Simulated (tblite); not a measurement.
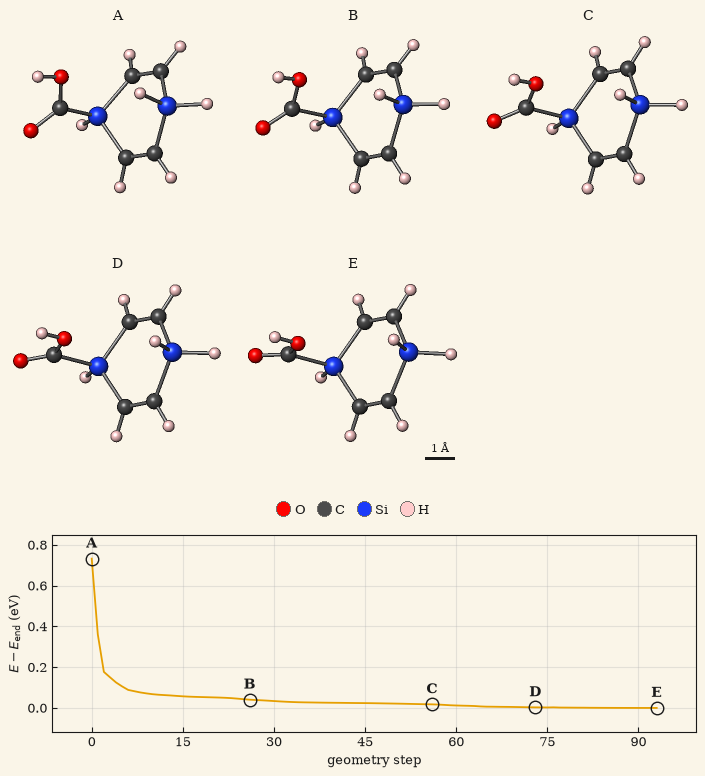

Frames of a relaxation of C5H8O2Si2, marked on the history of the run. The picture is a ball-and-stick view, seen face on.

These are results of tblite 0.8.0, GFN2-xTB geometry optimisation, gas phase, not measurements. 

What happens along the run?

The energy falls by 0.733 eV in 93 geometry steps. The largest move after the best rigid fit is that of an O atom, 1.11 Å. By element the largest moves are O 1.11 Å, H 0.68 Å, C 0.36 Å, Si 0.24 Å. Near-neighbour distances that change, for instance: Si–Si 3.272 → 3.431 Å, C–Si 1.821 → 1.927 Å, C–O 1.286 → 1.205 Å, C–O 1.416 → 1.339 Å. Among the angles between lasting bonds that change: O–C–Si 123.2° → 111.4°, O–C–Si 119.2° → 126.7°, C–Si–C 112.6° → 106.6°. Groups turn about C–Si by about 45°. From step 0 to 26: H atoms move most (0.23 Å), energy −0.692 eV. From step 26 to 56: an O atom moves most (0.38 Å), energy −0.023 eV. From step 56 to 73: an O atom moves most (0.40 Å), energy −0.015 eV. From step 73 to 93: an O atom moves most (0.22 Å), energy −0.003 eV.

The GFN2-xTB geometry optimisation behind this (17 atoms in its input) took 1.4 s of wall time on one thread of Intel Xeon Platinum 8259CL, with a peak memory of 0.18 GiB. The host was shared, so the time is rough.
